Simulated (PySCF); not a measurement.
## NMR shielding calculation, with input and output: C$_{2}$H$_{9}$N$_{2}$Si$_{2}$ (charge −1)

The run: NMR shielding calculation of C$_{2}$H$_{9}$N$_{2}$Si$_{2}$, charge −1. Method and program: GIAO revPBE/pcseg-1 NMR shielding, non-relativistic, gas phase (PySCF 2.14.0).

The geometry comes from this level: GFN2-xTB. It belongs to a series of runs on one base structure; here: revPBE/pcseg-1; aux def2-universal-jkfit. Figures and captions count atoms from 1; the log counts them from 0 in places.

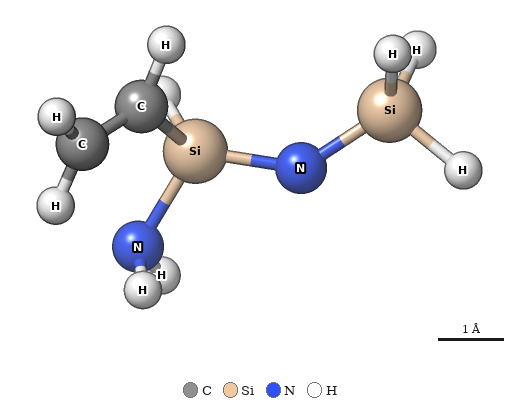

Figure 1. The structure as given in the input (ball-and-stick view, seen at a tilt).

Input
```
{"job": {"kind": "nmr", "xc": "revPBE", "basis": "pcseg-1", "pop": true, "scf": {"aux": "def2-universal-jkfit"}}, "charge": -1, "multiplicity": 1}
C      2.459223    -0.533787     0.748574
C      1.359562    -0.811151     0.073095
Si     0.128427     0.420571    -0.683592
N      0.907604     1.997046    -0.499633
N     -1.399049     0.374671    -0.005035
Si    -2.654121    -0.715206     0.152394
H      3.093895    -1.286369     1.211872
H      2.796005     0.485078     0.868829
H      1.064643    -1.853944    -0.011667
H      0.306882     0.224930    -2.158901
H      1.055307     2.231289     0.472096
H      0.331956     2.731326    -0.886689
H     -3.692289    -0.111597     1.033663
H     -2.374972    -2.055005     0.763227
H     -3.387485    -1.089862    -1.100146
```

The first line tells a small driver script what to run in PySCF; the rest is the geometry in Å.

Launch command:
```bash
OMP_NUM_THREADS=1 python <driver script> task.json out
```

Output
```
final grid: 116600 points
cycle   1  E = -769.7180186202  dE =  3.697e-01  |g| = 9.210e-01  |ddm| = 4.006e+00
cycle   2  E = -768.2017392651  dE =  1.516e+00  |g| = 2.326e+00  |ddm| = 6.232e+00
cycle   3  E = -769.8592025976  dE = -1.657e+00  |g| = 5.436e-01  |ddm| = 5.693e+00
cycle   4  E = -769.9357568203  dE = -7.655e-02  |g| = 1.381e-01  |ddm| = 7.725e-01
cycle   5  E = -769.9387125846  dE = -2.956e-03  |g| = 7.507e-02  |ddm| = 2.201e-01
cycle   6  E = -769.9400975547  dE = -1.385e-03  |g| = 1.826e-02  |ddm| = 9.923e-02
cycle   7  E = -769.9401856801  dE = -8.813e-05  |g| = 5.927e-03  |ddm| = 2.715e-02
cycle   8  E = -769.9401940220  dE = -8.342e-06  |g| = 2.890e-03  |ddm| = 8.008e-03
cycle   9  E = -769.9401961515  dE = -2.129e-06  |g| = 5.808e-04  |ddm| = 3.195e-03
cycle  10  E = -769.9401962331  dE = -8.159e-08  |g| = 2.308e-04  |ddm| = 9.683e-04
cycle  11  E = -769.9401962464  dE = -1.332e-08  |g| = 9.376e-05  |ddm| = 5.098e-04
cycle  12  E = -769.9401962492  dE = -2.827e-09  |g| = 1.115e-05  |ddm| = 1.630e-04
cycle  13  E = -769.9401962493  dE = -3.820e-11  |g| = 4.620e-06  |ddm| = 2.790e-05
converged SCF energy = -769.9401962493

GIAO shielding tensors (ppm)
atom      isotropic    diamagn.    paramagn.     s11        s22        s33       span
  0 C       78.887     253.549    -174.662    -18.448     86.604    168.503    186.951
  1 C       40.077     258.781    -218.704    -77.630     25.292    172.569    250.199
  2 Si     386.236     881.537    -495.301    309.899    371.043    477.765    167.866
  3 N      234.807     315.510     -80.703    219.296    230.406    254.718     35.422
  4 N      205.561     323.559    -117.998    138.616    226.323    251.745    113.129
  5 Si     434.192     880.166    -445.974    375.250    379.606    547.720    172.469
  6 H       26.491      30.033      -3.542     24.311     25.503     29.658      5.348
  7 H       26.694      33.078      -6.384     24.447     24.743     30.893      6.447
  8 H       25.338      33.102      -7.764     21.218     26.177     28.619      7.401
  9 H       26.399      30.699      -4.300     22.680     24.902     31.613      8.933
 10 H       32.206      33.901      -1.694     26.769     29.121     40.729     13.960
 11 H       32.461      31.909       0.553     26.982     28.879     41.523     14.541
 12 H       26.552      29.713      -3.161     22.992     24.137     32.526      9.534
 13 H       26.137      30.440      -4.303     22.344     24.025     32.042      9.699
 14 H       26.102      29.359      -3.257     22.682     23.478     32.146      9.463
```

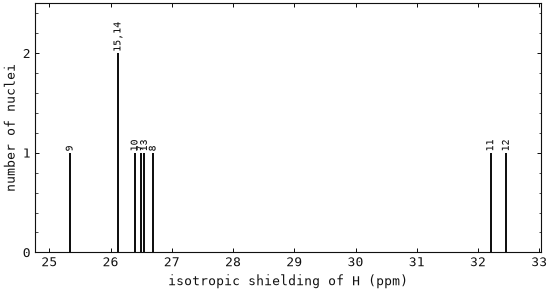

Figure 2. Isotropic shieldings of the hydrogen nuclei in this fixed geometry, labelled by atom number; shielding grows to the right, so chemical shift grows to the left. The least shielded is H9 (25.3 ppm), the most shielded H12 (32.5 ppm).

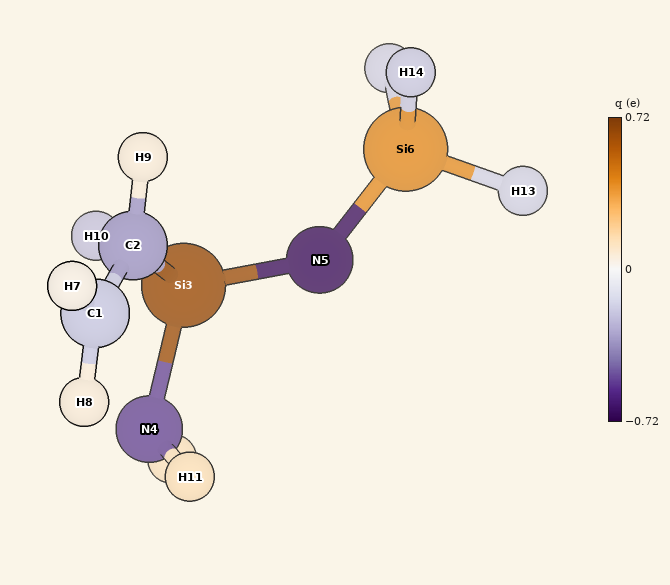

Figure 3. Mulliken charges, as the colour of each atom (ball-and-stick view, seen at a tilt; atoms are numbered from 1 in the order of the input; Mulliken charges depend strongly on the basis). By element: C −0.32 to −0.17, Si +0.41 to +0.64, N −0.68 to −0.52 and H −0.23 to +0.13 e.

Key numbers

- outcome: converged
- total energy: −769.940196 hartree
- HOMO: −0.11 eV
- LUMO: 3.06 eV
- isotropic shielding, C: 40.1 to 78.9 ppm
- isotropic shielding, Si: 386.2 to 434.2 ppm
- isotropic shielding, N: 205.6 to 234.8 ppm
- isotropic shielding, H: 25.3 to 32.5 ppm
- hardware: 1 CPU thread, shared host
- wall time: 22 s
- peak memory: 0.65 GiB

Remarks

Settings chosen away from the usual ones: revPBE/pcseg-1; aux def2-universal-jkfit.

Hardware used: one thread of Arm Neoverse V1. The machine was shared with other jobs.
